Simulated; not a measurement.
# O interstitial in BN: how the atoms around it move

An O interstitial in BN, a crystal with space group P6₃mc: charge state −2, in a supercell of 129 atoms. The atoms were relaxed with r²SCAN.

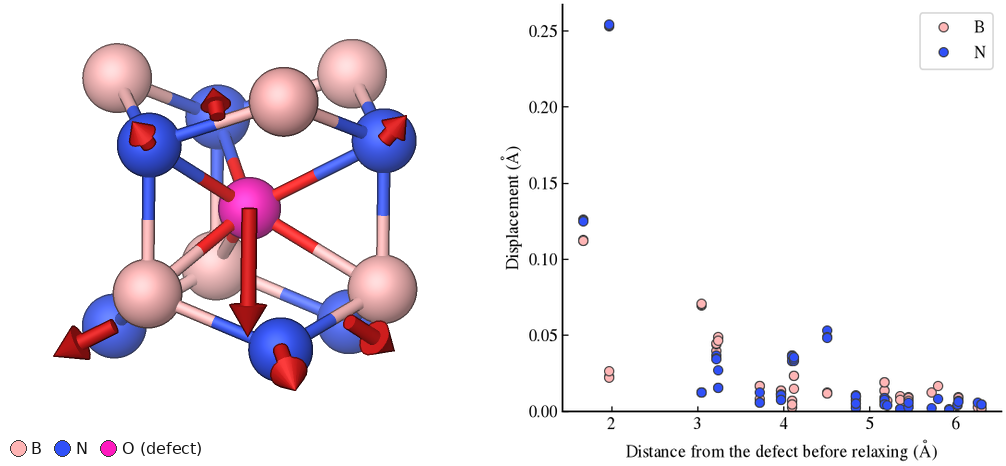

Left: the surroundings of the defect before relaxing, with arrows 3 times as long as the displacements. Right: how far each other atom moves.

The nearest neighbours of the O atom are three B and three N. Some of them move toward it and others away: B from 1.67 Å to 1.39 Å; N from 1.67 Å to 2.05 Å. Three N from farther out come as near as that, 1.95–1.96 Å away. O itself leaves the site's centre by 0.46 Å. The largest displacement of another atom is 0.25 Å; beyond 4.9 Å, half the shortest distance between a defect and its periodic image, no atom moves by more than 0.02 Å.

Cost of the run (relaxation of atoms, r2SCAN, B64N64O, 129 atoms, charge -2, k-mesh 1×1×1, cutoff 500 eV): 3.1 min of wall time on 4 threads of Arm Neoverse V2, shared host.
